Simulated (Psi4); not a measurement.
# PBE/pcseg-3 (density fitting, sweep point 4) run of MgCl2 (SMILES [Cl][Mg][Cl])

Aim: the energy change on altering one bond length of MgCl2 at PBE/pcseg-3 (density fitting, sweep point 4), from 2 runs. 

Program for the calculation: Psi4 1.11.

2 further runs of the same task are left out: 2 that didn't finish.

**1. Starting point**

MgCl2 has 3 atoms, charge 0, and is taken as a singlet. As SMILES, `[Cl][Mg][Cl]`. Geometry: relaxed at PBE0-D4/def2-TZVP.

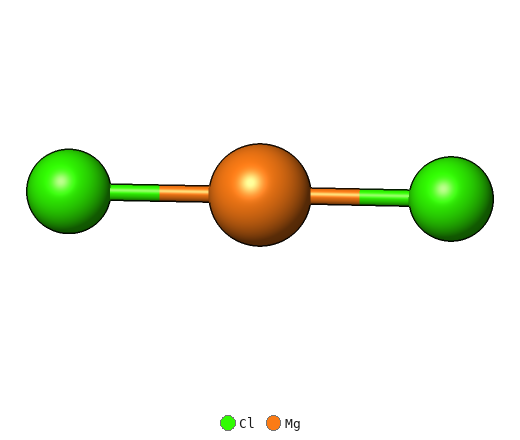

Viewed from a chosen angle; chlorine green, magnesium orange.

**2. A single-point energy at PBE/pcseg-3 (density fitting, sweep point 4)**

Input file cl2mg.py:

```python
import psi4

psi4.set_memory('1600 MB')
psi4.set_num_threads(1)
psi4.set_output_file('output.dat', False)

molecule = psi4.geometry("""
0 1
Cl     0.464200     2.042800     0.469200
Mg    -0.005100    -0.021200    -0.004700
Cl    -0.470100    -2.086400    -0.477600
symmetry c1
""")

psi4.set_options({
    'basis': 'pcseg-3',
    'reference': 'rks',
    'puream': True,
    'scf_type': 'df',
    'dft_radial_points': 99,
    'dft_spherical_points': 590,
})

energy_value = psi4.energy('pbe', molecule=molecule)
print(f'pbe energy: {energy_value:.10f} Eh')
```

Started as:

```sh
$ python cl2mg.py
```

output.dat:

```text
[...]
  Running in c1 symmetry.
[...]
  Nuclear repulsion =  134.789972260896889
[...]
  Multiplicity = 1
[...]
  Nalpha       = 23
  Nbeta        = 23
[...]
    Number of basis functions: 163
[...]
   @DF-RKS iter   1: -1120.05034107593406   -2.05374e-01   3.59879e-03 DIIS/ADIIS
[...]
   @DF-RKS iter   7: -1120.19881687654083   -9.87811e-07   2.27517e-07 DIIS
[...]
    Orbital Energies [Eh]
    ---------------------
    Doubly Occupied:
       1A   -100.625465     2A   -100.625465     3A    -46.246599
       4A     -9.150641     5A     -9.150641     6A     -6.968370
       7A     -6.968370     8A     -6.965556     9A     -6.965556
      10A     -6.965556    11A     -6.965556    12A     -2.987598
      13A     -1.780095    14A     -1.780095    15A     -1.773399
      16A     -0.719723    17A     -0.716096    18A     -0.335613
      19A     -0.310589    20A     -0.285054    21A     -0.285054
      22A     -0.280831    23A     -0.280831
[...]
  @DF-RKS Final Energy: -1120.19881687654083
   => Energetics <=
    Nuclear Repulsion Energy =            134.7899722608968887
    One-Electron Energy =               -1820.3336962144296649
    Two-Electron Energy =                 637.9433824749078212
    DFT Exchange-Correlation Energy =     -72.5984753979160047
    Empirical Dispersion Energy =           0.0000000000000000
    VV10 Nonlocal Energy =                  0.0000000000000000
    Total Energy =                      -1120.1988168765408318
[...]
 Multipole Moments:
 ------------------------------------------------------------------------------------
     Multipole            Electronic (a.u.)      Nuclear  (a.u.)        Total (a.u.)
 ------------------------------------------------------------------------------------
 L = 1.  Multiply by 2.5417464519 to convert [e a0] to [Debye]
 Dipole X            :         -0.0030917           -0.0010543           -0.0041460
 Dipole Y            :          0.0008506            0.0002905            0.0011411
 Dipole Z            :          0.0000000            0.0000000            0.0000000
 Magnitude           :                                                    0.0043002
[...]
```

On the terminal:

```text
pbe energy: -1120.1988168765 Eh
```

Wall time 6.3 s (1 thread of Intel Xeon Platinum 8559C (Emerald Rapids), shared host); peak memory 0.81 GiB.

**3. The distorted shape**

Input file run.py:

```python
import psi4

psi4.set_memory('1600 MB')
psi4.set_num_threads(1)
psi4.set_output_file('cl2mg.out', False)

geom = psi4.geometry("""
Cl     0.698845     3.074777     0.706145
Mg    -0.005100    -0.021200    -0.004700
Cl    -0.470100    -2.086400    -0.477600
symmetry c1
""")

psi4.set_options({
    'basis': 'pcseg-3',
    'puream': True,
    'scf_type': 'df',
    'dft_radial_points': 99,
    'dft_spherical_points': 590,
})

E = psi4.energy("pbe")
print('E =', round(E, 9))
```

Started as:

```sh
$ python run.py
```

cl2mg.out:

```text
[...]
  Running in c1 symmetry.
[...]
  Nuclear repulsion =  111.150259576523581
[...]
  Multiplicity = 1
[...]
  Nalpha       = 23
  Nbeta        = 23
[...]
    Number of basis functions: 163
[...]
   @DF-RKS iter   1: -1119.92092073735057   -2.48473e-01   3.78223e-03 ADIIS/DIIS
[...]
   @DF-RKS iter  10: -1120.11942350558661   -9.63253e-08   5.48328e-07 DIIS
[...]
    Orbital Energies [Eh]
    ---------------------
    Doubly Occupied:
       1A   -100.655604     2A   -100.589155     3A    -46.321434
       4A     -9.180342     5A     -9.110618     6A     -6.998608
       7A     -6.995059     8A     -6.995059     9A     -6.931403
      10A     -6.924615    11A     -6.924615    12A     -3.054771
      13A     -1.846817    14A     -1.846817    15A     -1.841005
      16A     -0.746054    17A     -0.657570    18A     -0.355057
      19A     -0.309413    20A     -0.309413    21A     -0.256563
      22A     -0.225306    23A     -0.225306
[...]
  @DF-RKS Final Energy: -1120.11942350558661
   => Energetics <=
    Nuclear Repulsion Energy =            111.1502595765235810
    One-Electron Energy =               -1772.6349257130066235
    Two-Electron Energy =                 613.8513124424168836
    DFT Exchange-Correlation Energy =     -72.4860698115202382
    Empirical Dispersion Energy =           0.0000000000000000
    VV10 Nonlocal Energy =                  0.0000000000000000
    Total Energy =                      -1120.1194235055866102
[...]
 Multipole Moments:
 ------------------------------------------------------------------------------------
     Multipole            Electronic (a.u.)      Nuclear  (a.u.)        Total (a.u.)
 ------------------------------------------------------------------------------------
 L = 1.  Multiply by 2.5417464519 to convert [e a0] to [Debye]
 Dipole X            :         -0.3733677           -0.0702992           -0.4436669
 Dipole Y            :         -1.3370981           -0.2495293           -1.5866274
 Dipole Z            :          0.0000000            0.0000000            0.0000000
 Magnitude           :                                                    1.6474911
[...]
```

The script printed:

```text
E = -1120.119423506
```

Run time: 7.5 s. Hardware: 1 thread of Intel Xeon Platinum 8559C (Emerald Rapids), shared host; peak memory 0.78 GiB.

**4. Results**

Level: PBE/pcseg-3 (density fitting, sweep point 4).

| quantity | value |
| --- | --- |
| first shape: total energy | -1120.19882 Eh |
| first shape: dipole moment | 0.01 D |
| first shape: HOMO energy | -7.64 eV |
| first shape: LUMO energy | -2.51 eV |
| first shape: HOMO–LUMO gap | 5.13 eV |
| distorted shape: total energy | -1120.11942 Eh |
| distorted shape: dipole moment | 4.19 D |
| distorted shape: HOMO energy | -6.13 eV |
| distorted shape: LUMO energy | -4.51 eV |
| distorted shape: HOMO–LUMO gap | 1.63 eV |
| energy change with the Cl1–Mg2 bond stretched from 2.169 to 3.254 Å | 2.160 eV |

With the Cl1–Mg2 bond stretched from 2.169 to 3.254 Å the energy rises by 2.16 eV (50 kcal/mol). The first shape isn't relaxed at this level, so the change isn't measured from a minimum.
